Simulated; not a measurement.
## Ga2S3 (alpha (ferroelectric) quintuple layer): G0W0 under other settings

A base run on Ga2S3 (alpha (ferroelectric) quintuple layer), then changed inputs.

Calculated with an electronic-structure code; G0W0 on PBE, plane waves, PAW; PAW set soft_1.

In doubt: GW ran without a cut-off Coulomb interaction for the vacuum (step 4), so the values of those runs are not to be relied on.

### 1. The structure

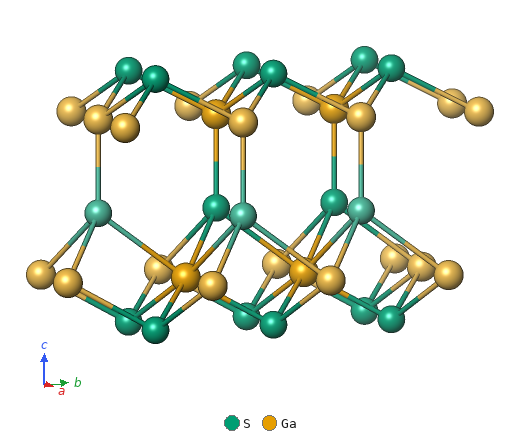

Start, viewed from the side, with the c axis up; sulfur teal, gallium orange. 1×2×1 cells are drawn. Some periodic images of atoms are drawn too.

The cell holds 5 atoms: 3 S and 2 Ga. Its edges and angles: a = 3.646 Å, b = 3.646 Å, c = 35.100 Å, α = 90.0°, β = 90.0°, γ = 120.0°. Vacuum lies along c.

The structure was relaxed with PBE. The runs that relaxed it are not among those shown. The Coulomb interaction is cut off across the vacuum.

### 2. The base run: 3×3×1 mesh, 223 empty bands, screening to 39 eV, PAW set soft_1 files

G0W0 replaces the xc potential by the self-energy, built once from these orbitals. Only a window of levels is corrected, while the sums run over the empty bands that the input names. This step takes PAW set soft_1 files.

The input, input.yaml:

```yaml
crystal:
  lattice:
    - [3.6458057, 0.0, 0.0]
    - [-1.82290285, 3.1573603534, 0.0]
    - [0.0, 0.0, 35.1]
  atoms:
    - { symbol: S, position: [0.0, 0.0, 0.5847783428] }
    - { symbol: Ga, position: [0.3333333333, 0.6666666667, 0.5548184617] }
    - { symbol: S, position: [0.3333333333, 0.6666666667, 0.4916661319] }
    - { symbol: Ga, position: [0.6666666667, 0.3333333333, 0.4476090537] }
    - { symbol: S, position: [0.0, 0.0, 0.4152216572] }
  periodic: [true, true, false]
kpoints:
  mp_grid: { grid: [3, 3, 1] }
hamiltonian:
  xc: pbe
  pseudopotentials: { kind: paw, paw: { folder: soft_1 } }
scf:
  occupations: { method: fixed }
gw:
  n_empty_bands: 223
  ecut_chi: 39.0
  qp_bands: [v2, c2]
  qp_kpoints: band_edges
  screening: { model: contour_deformation }
```

Launch:

```sh
$ dft run input.yaml --threads 4 --pin off --max-ram 17510MiB --backend cpu --events-out ev --progress --plain --runs-dir out
```

Numbers of over 12 decimals in the logs are rounded to 6 here.

What it wrote:

```text
Engine: dft, aarch64-unknown-linux-gnu
Pseudopotentials: kind: paw
Pseudopotential: S, paw, valence charge 6, recommended cutoff 420 eV (normal), soft_1/S.paw
Pseudopotential: Ga, paw, valence charge 13, recommended cutoff 420 eV (normal), soft_1/Ga.paw
Functional definition: PBE
  parameter kappa = 0.804
  parameter beta = 0.066725
  exchange = pbe_x(kappa = kappa, mu = beta*pi^2/3)
  correlation = pbe_c(beta = beta)
Crystal: 5 atoms, lattice volume = 404.040 Å³
Basis set: ecut = 420 eV, 7797 PW (Γ)
Bands: 27, of which v1, the nominal top of the filled ones, is band 22 counted from 1 (21 counted from 0)
Symmetry: 6 space group operations
Space group: P3m1 (ITA 156), of the structure as read, at distance tolerance 7.4e-5 Å
k-points: 3 of 9 (time reversal used)
Non-local potential: S, projectors of the file, l = 0: 2, l = 1: 2, l = 2: 1
Non-local potential: Ga, projectors of the file, l = 0: 2, l = 1: 2, l = 2: 3, l = 3: 1
PAW form: soft (Blöchl's): semilocal exchange-correlation on the pseudo side does not see the compensation charge
PAW one-centre angular grid: S, 110 points (default); XC on 64 Gauss nodes
PAW one-centre angular grid: Ga, 590 points (default); XC on 64 Gauss nodes
Initial density: superposition of atomic densities (neutral atoms: chi_scale 0, normalization atom)
Initial wavefunctions: pseudopotential atomic-orbital guess
Functional: x = pbe(κ = 0.804, μ = 0.219515), c = pbe(β = 0.066725)
SCF iter   1: F=—  HF=-10275.734823 eV  |F-HF|=—  |Δ(HF+E_count)|=         —  Δρ=2.59e-2  dr2=3.71e0  ethr=3.10e-3  ⟨swp⟩=7.3  Hψ=442  notcnv=0  defer=9
preconditioner: auto → Resta (q_TF=auto, 1.885 Å⁻¹)  ε∞=1.9  [insulator: Δε(μ)=2.763 eV  Ē_g=13.249 eV  n_scr=20 (ndim 8)  ℏωp=12.3 eV  f_vac=0.721  ε∞_Penn≈1.9  vacuum switching on, ρ_ref=1.3e-2 e/Å³]
SCF iter   2: F=—  HF=-10274.987083 eV  |F-HF|=—  |Δ(HF+E_count)|=   7.48e-1  Δρ=1.31e-2  dr2=2.42e0  ethr=3.10e-3  ⟨swp⟩=5.3  Hψ=254  notcnv=0  defer=8
SCF iter   3: F=—  HF=-10275.049573 eV  |F-HF|=—  |Δ(HF+E_count)|=   6.25e-2  Δρ=9.82e-3  dr2=2.47e0  ethr=3.10e-3  ⟨swp⟩=4.3  Hψ=155  notcnv=0  defer=9
SCF iter   4: F=—  HF=-10274.786216 eV  |F-HF|=—  |Δ(HF+E_count)|=   2.63e-1  Δρ=4.47e-3  dr2=4.39e-2  ethr=3.10e-3  ⟨swp⟩=3.7  Hψ=126  notcnv=0  defer=9
SCF iter   5: F=—  HF=-10274.796721 eV  |F-HF|=—  |Δ(HF+E_count)|=   1.05e-2  Δρ=1.18e-3  dr2=1.66e-2  ethr=9.97e-5  ⟨swp⟩=4.3  Hψ=181  notcnv=0  defer=9
SCF iter   6: F=—  HF=-10274.795308 eV  |F-HF|=—  |Δ(HF+E_count)|=   1.41e-3  Δρ=3.51e-4  dr2=1.09e-3  ethr=3.77e-5  ⟨swp⟩=4.0  Hψ=164  notcnv=0  defer=9
SCF iter   7: F=—  HF=-10274.795187 eV  |F-HF|=—  |Δ(HF+E_count)|=   1.21e-4  Δρ=1.28e-4  dr2=1.48e-4  ethr=2.48e-6  ⟨swp⟩=3.0  Hψ=146  notcnv=0  defer=9
[...]
SCF 1 converged in 11 iterations: F = -10274.795206 eV  dr2 = 4.23e-8
[...]
NSCF: frozen V_eff on 3 k-points
G₀W₀ screening: q 1/3
[... further progress lines ...]
NSCF: frozen V_eff on 1 k-points
SCF converged after 11 iterations
Free energy (F): -10274.795206 eV
Harris-Foulkes:  -10274.795207 eV  (|F-HF|=3.31e-8)
Internal energy: -10274.795206 eV  (E = F + TS)
E sigma→0 (E₀):  -10274.795206 eV
Fermi energy:    -6.188319 eV
--- Per-component energies (eV) ---
  E_band       = -681.945955
  E_kinetic    = 539.840353
  E_local      = -98901.803945  (includes V_loc(G=0)·N_el)
  E_nonlocal   = -78.262529
  E_hartree    = 49485.332691
  E_xc         = -391.182577
  E_vxc        = -357.346710  (∫ρ·V_xc dr)
  E_paw        = -5815.514246  (= ΣΔE_a)
  E_vpaw       = -855.013755  (= ΣTr[D̂ρ^β])
  E_aug_tail   = -0.000423  (compensation charges beyond the density's cutoff)
  E_ewald      = 44886.795469
  E_smearing   = -0.000000  (= −TS)
  E_closure    = -0.000000  (closes the sum)
  Σ components = -10274.795206   (vs F -10274.795206, Δ=0.00e0)
--- Band table (eV) ---
  k-point 0: bands = [... 18 lower, -6.3843, -6.3843, -6.2424, -6.2424, -4.4086, -3.1650, -1.6006 (-1.6006°), -1.0892, ... 1 higher]
  k-point 1: bands = [... 18 lower, -7.9105, -7.8158, -6.8826, -6.1883, -3.9311, -3.3613, -2.2487, -0.6178, ... 1 higher]
  k-point 2: bands = [... 18 lower, -8.6939, -8.3761, -7.9020, -6.4033, -3.4864, -2.7597, -1.2997, -0.3192, ... 1 higher]
  ° read free of the cell's end (the report's vacuum.weakly_bound_levels)
--- G₀W₀: contour deformation, 6 samples at zero and on the imaginary axis and 1 off it, 9 q-points, 223 empty bands' worth ---
  eigenvalues of the whole cell's RPA ε∞ on this k-mesh (on a slab, of 1 + 4πα/V) = 1.2082, 3.6267, 3.6267; static W/v taken at q = 0 is 0.433087
  bands read: the sum over 245 bands ends inside a degenerate multiplet in 1 slot, whose members it reads at an even weight; the widest, k=0: bands 245 to 246 (counted from 1) at 1/2 each
  gw.qp_kpoints: band_edges: 3 of 3 stored k-points solved, in 1 pass; an edge of the gap read off the rows below is read off those points alone
    ik  band        ε_KS         Σx   Σc(E_QP)       V_xc       Z   E_QP_lin       E_QP  E_QP is
     0    21     -6.2424   -18.9575     2.7782   -15.9650  0.7335    -6.4579    -6.4567  root
     0    22     -6.2424   -18.9575     2.7782   -15.9650  0.7335    -6.4579    -6.4567  root
     0    23     -4.4086   -10.0059    -3.4805   -14.2986  0.7644    -3.5800    -3.5964  root
     0    24     -3.1650    -9.9933    -3.8032   -14.7410  0.7582    -2.1942    -2.2205  root
     1    21     -6.8826   -17.5175     2.6721   -14.6638  0.7151    -7.0653    -7.0642  root
     1    22     -6.1883   -18.8001     2.6815   -15.9255  0.7332    -6.3823    -6.3814  root
     1    23     -3.9311    -9.3091    -3.3857   -13.4808  0.7629    -3.1300    -3.1451  root
     1    24     -3.3613    -9.3486    -3.6745   -13.9134  0.7582    -2.4475    -2.4710  root
     2    21     -7.9020   -18.0104     2.6578   -15.1637  0.7040    -8.0881    -8.0909  root
     2    22     -6.4033   -17.8134     2.6792   -14.9366  0.7224    -6.6020    -6.6009  root
     2    23     -3.4864    -9.0000    -3.3223   -13.0060  0.7630    -2.7913    -2.8027  root
     2    24     -2.7597   -10.3432    -3.6156   -14.9361  0.7533    -1.7535    -1.7823  root
```

Wall time 23 s (4 threads of Arm Neoverse V2, shared host); peak memory 1.7 GiB.

This step gave:

- bands summed: 245
- plane waves in the screening matrix: 197
- q-points in the mesh: 9
- G0W0 gap on the mesh: 2.785 eV
- k of the valence top: 0, 0.3333, 0
- k of the conduction bottom: 0, 0, 0
- starting gap on the mesh: 1.780 eV
- Z at the valence top: 0.7332
- Z at the conduction bottom: 0.7644
- least direct G0W0 gap on the computed points: 2.860 eV

The gap on the mesh goes from 1.78 eV to 2.78 eV, a correction of +1.01 eV. Between the two edge states, bare exchange in place of the xc potential would open the gap by 7.17 eV, and correlation takes back 6.16 eV.

### 3. Variant: taller cell

The cell differs from the one that the last finished run ended in (c 35.100 → 47.100 Å).

input.yaml, the sections that differ from step 2:

```yaml
crystal:
  lattice:
    - [3.6458057, 0.0, 0.0]
    - [-1.82290285, 3.1573603534, 0.0]
    - [0.0, 0.0, 47.1]
  atoms:
    - { symbol: S, position: [0.0, 0.0, 0.563178765] }
    - { symbol: Ga, position: [0.3333333333, 0.6666666667, 0.5408519746] }
    - { symbol: S, position: [0.3333333333, 0.6666666667, 0.4937894104] }
    - { symbol: Ga, position: [0.6666666667, 0.3333333333, 0.4609570655] }
    - { symbol: S, position: [0.0, 0.0, 0.436821235] }
  periodic: [true, true, false]
gw:
  n_empty_bands: 299
  ecut_chi: 39.0
  qp_bands: [v2, c2]
  qp_kpoints: band_edges
  screening: { model: contour_deformation }
# kpoints, hamiltonian, scf: as in step 2
```

What it wrote:

```text
[...]
Crystal: 5 atoms, lattice volume = 542.174 Å³
Basis set: ecut = 420 eV, 10465 PW (Γ)
Bands: 27, of which v1, the nominal top of the filled ones, is band 22 counted from 1 (21 counted from 0)
Symmetry: 6 space group operations
[...]
k-points: 3 of 9 (time reversal used)
[...]
SCF iter   1: F=—  HF=-10275.734615 eV  |F-HF|=—  |Δ(HF+E_count)|=         —  Δρ=2.24e-2  dr2=3.71e0  ethr=3.10e-3  ⟨swp⟩=7.3  Hψ=453  notcnv=0  defer=9
[...]
SCF iter  12: F=-10274.795174 eV  HF=-10274.795174 eV  |F-HF|=7.06e-8  |Δ(HF+E_count)|=   3.54e-9  Δρ=1.31e-6  dr2=8.12e-8  ethr=2.27e-10  ⟨swp⟩=3.3  Hψ=224  notcnv=0
SCF 1 converged in 12 iterations: F = -10274.795174 eV  dr2 = 8.12e-8
[...]
NSCF: frozen V_eff on 3 k-points
G₀W₀ screening: q 1/3
[... further progress lines ...]
[...]
SCF converged after 12 iterations
Free energy (F): -10274.795174 eV
[...]
Internal energy: -10274.795174 eV  (E = F + TS)
E sigma→0 (E₀):  -10274.795174 eV
Fermi energy:    -6.188258 eV
[...]
--- Band table (eV) ---
  k-point 0: bands = [... 18 lower, -6.3843, -6.3843, -6.2423, -6.2423, -4.4084, -3.1650, -1.6005 (-1.6004°), -1.0928, ... 1 higher]
  k-point 1: bands = [... 18 lower, -7.9103, -7.8158, -6.8826, -6.1883, -3.9309, -3.3611, -2.2485, -0.6176, ... 1 higher]
  k-point 2: bands = [... 18 lower, -8.6939, -8.3759, -7.9019, -6.4033, -3.4862, -2.7595, -1.2995, -0.3190, ... 1 higher]
  ° read free of the cell's end (the report's vacuum.weakly_bound_levels)
[...]
0    21     -6.2423   -18.9571     2.7734   -15.9646  0.7333    -6.4627    -6.4615  root
     0    22     -6.2423   -18.9571     2.7734   -15.9646  0.7333    -6.4627    -6.4615  root
     0    23     -4.4084   -10.0059    -3.4834   -14.2987  0.7642    -3.5828    -3.5990  root
     0    24     -3.1650    -9.9932    -3.8071   -14.7410  0.7581    -2.1983    -2.2243  root
     1    21     -6.8826   -17.5176     2.6691   -14.6638  0.7149    -7.0685    -7.0673  root
     1    22     -6.1883   -18.8001     2.6770   -15.9255  0.7331    -6.3868    -6.3858  root
     1    23     -3.9309    -9.3092    -3.3908   -13.4809  0.7628    -3.1351    -3.1500  root
     1    24     -3.3611    -9.3486    -3.6793   -13.9134  0.7580    -2.4523    -2.4756  root
     2    21     -7.9019   -18.0105     2.6542   -15.1638  0.7039    -8.0917    -8.0945  root
     2    22     -6.4033   -17.8134     2.6758   -14.9366  0.7223    -6.6055    -6.6043  root
     2    23     -3.4862    -9.0001    -3.3275   -13.0062  0.7629    -2.7966    -2.8078  root
     2    24     -2.7595   -10.3431    -3.6196   -14.9361  0.7532    -1.7576    -1.7861  root
```

Wall time 44 s (4 threads); peak memory 2.8 GiB; 2.8 min of CPU time.

The G0W0 gap on the mesh is 2.787 eV.

Against the base:

| setting | base | variant |
| --- | --- | --- |
| empty bands | 223 | 299 |
| cell height (Å) | 35.1 | 47.1 |

| quantity | variant | base |
| --- | --- | --- |
| starting gap on the mesh | 1.780 | 1.780 |
| G0W0 gap on the mesh | 2.787 | 2.785 |
| least direct G0W0 gap on the computed points | 2.862 | 2.860 |
| Z at the valence top | 0.733 | 0.733 |
| Z at the conduction bottom | 0.764 | 0.764 |

### 4. Variant: repeated sheets, Coulomb interaction not cut

The cell differs from the one that the last finished run ended in (c 47.100 → 18.000 Å).

input.yaml, the sections that differ from step 3:

```yaml
crystal:
  lattice:
    - [3.6458057, 0.0, 0.0]
    - [-1.82290285, 3.1573603534, 0.0]
    - [0.0, 0.0, 18.0]
  atoms:
    - { symbol: S, position: [0.0, 0.0, 0.6653177684] }
    - { symbol: Ga, position: [0.3333333333, 0.6666666667, 0.6068960002] }
    - { symbol: S, position: [0.3333333333, 0.6666666667, 0.4837489573] }
    - { symbol: Ga, position: [0.6666666667, 0.3333333333, 0.3978376547] }
    - { symbol: S, position: [0.0, 0.0, 0.3346822316] }
  periodic: [true, true, true]
gw:
  n_empty_bands: 114
  ecut_chi: 39.0
  qp_bands: [v2, c2]
  qp_kpoints: band_edges
  screening: { model: contour_deformation }
# kpoints, hamiltonian, scf: as in step 3
```

What it wrote:

```text
[...]
Crystal: 5 atoms, lattice volume = 207.200 Å³
Basis set: ecut = 420 eV, 3961 PW (Γ)
Bands: 27, of which v1, the nominal top of the filled ones, is band 22 counted from 1 (21 counted from 0)
Symmetry: 6 space group operations
[...]
k-points: 3 of 9 (time reversal used)
[...]
SCF iter   1: F=—  HF=-10275.737454 eV  |F-HF|=—  |Δ(HF+E_count)|=         —  Δρ=3.66e-2  dr2=3.56e0  ethr=3.10e-3  ⟨swp⟩=6.7  Hψ=385  notcnv=0  defer=9
[...]
SCF iter  10: F=-10274.800602 eV  HF=-10274.800602 eV  |F-HF|=4.71e-9  |Δ(HF+E_count)|=   1.42e-7  Δρ=3.40e-6  dr2=4.20e-8  ethr=2.27e-10  ⟨swp⟩=14.3  Hψ=383  notcnv=0
SCF 1 converged in 10 iterations: F = -10274.800602 eV  dr2 = 4.20e-8
[...]
G₀W₀ screening: q 1/3
[... further progress lines ...]
[...]
SCF converged after 10 iterations
Free energy (F): -10274.800602 eV
[...]
Internal energy: -10274.800602 eV  (E = F + TS)
E sigma→0 (E₀):  -10274.800602 eV
Fermi energy:    -0.210114 eV
[...]
--- Band table (eV) ---
  k-point 0: bands = [... 18 lower, -0.4185, -0.4185, -0.2578, -0.2578, 1.6069, 2.8091, 4.3857, 4.9736, ... 1 higher]
  k-point 1: bands = [... 18 lower, -1.9057, -1.8423, -0.9186, -0.2101, 2.0675, 2.6361, 3.7587, 5.3854, ... 1 higher]
  k-point 2: bands = [... 18 lower, -2.7152, -2.3624, -1.9245, -0.4349, 2.5027, 3.2515, 4.7045, 5.6826, ... 1 higher]
[...]
0    21     -0.2578   -18.9674     2.8865   -15.9254  0.7356    -0.4139    -0.4133  root
     0    22     -0.2578   -18.9674     2.8865   -15.9254  0.7356    -0.4139    -0.4133  root
     0    23      1.6069    -9.8655    -3.5649   -14.3287  0.7662     2.5239     2.5051  root
     0    24      2.8091    -9.9327    -3.8290   -14.7154  0.7609     3.7872     3.7628  root
     1    21     -0.9186   -17.6985     2.8299   -14.6653  0.7173    -1.1233    -1.1220  root
     1    22     -0.2101   -18.8794     2.7979   -15.9244  0.7350    -0.3679    -0.3673  root
     1    23      2.0675    -9.2247    -3.4343   -13.5102  0.7648     2.9352     2.9188  root
     1    24      2.6361    -9.2803    -3.7160   -13.9136  0.7603     3.5765     3.5534  root
     2    21     -1.9245   -18.1868     2.8081   -15.1715  0.7032    -2.1290    -2.1317  root
     2    22     -0.4349   -17.9479     2.8160   -14.9407  0.7245    -0.6272    -0.6262  root
     2    23      2.5027    -8.9158    -3.3802   -13.0504  0.7648     3.2699     3.2570  root
     2    24      3.2515   -10.1775    -3.6908   -14.9380  0.7551     4.3547     4.3212  root
```

The job ended after 5.6 s (4 threads; peak memory 0.69 GiB; 19 s of CPU time).

Against the base:

| setting | base | variant |
| --- | --- | --- |
| empty bands | 223 | 114 |
| cell height (Å) | 35.1 | 18.0 |
| Coulomb cut-off | across the vacuum | none |

| quantity | variant | base |
| --- | --- | --- |
| starting gap on the mesh | 1.817 | 1.780 |
| G0W0 gap on the mesh | 2.872 | 2.785 |
| least direct G0W0 gap on the computed points | 2.918 | 2.860 |
| Z at the valence top | 0.735 | 0.733 |
| Z at the conduction bottom | 0.766 | 0.764 |

### 5. Summary of results

| Item | Value |
| --- | --- |
| base | 2.78 eV, 23 s |
| taller cell | 2.79 eV, 44 s |
| repeated sheets, Coulomb interaction not cut | 2.87 eV, 5.6 s |

**Reading.** Taller cell: the gap moves by +0.002 eV. The variant differs from the base in empty bands and cell height together, so the change can't be laid to one of them. Repeated sheets, Coulomb interaction not cut: the gap moves by +0.09 eV and the time by a factor of 0.25; such settings are too crude to quote. The variant differs from the base in empty bands, cell height and Coulomb cut-off together, so the change can't be laid to one of them. All runs here use a coarse mesh and modest cutoffs; they test settings and are not final values. Mesh or cutoff lie under what a gap needs, so these runs test behaviour and cost; their gaps are not to be quoted. The mesh in the plane is coarse for a sheet; gap and any exciton binding can still move on denser ones. The many-body steps are scalar-relativistic: spin-orbit coupling is not in them.

[Paths, hosts, dates, memory and timing lines, banners, echoed tables and standing remarks are left out of the program output.]

[Logs are printed without paths, hosts, clocks, repeated set-up lines and the standing remarks that a program may print on its own settings, such as how far it seeks lower states.]

[Runs of the session that timed out or met a known fault of the program may be left out.]

[Cells called generated may have been cut or substituted from an entry of the Crystallography Open Database or the Materials Project.]

[Hosts, paths, dates, database ids (printed as entryN), source tags and the programs' standing remarks are cut or masked in the printed files.]
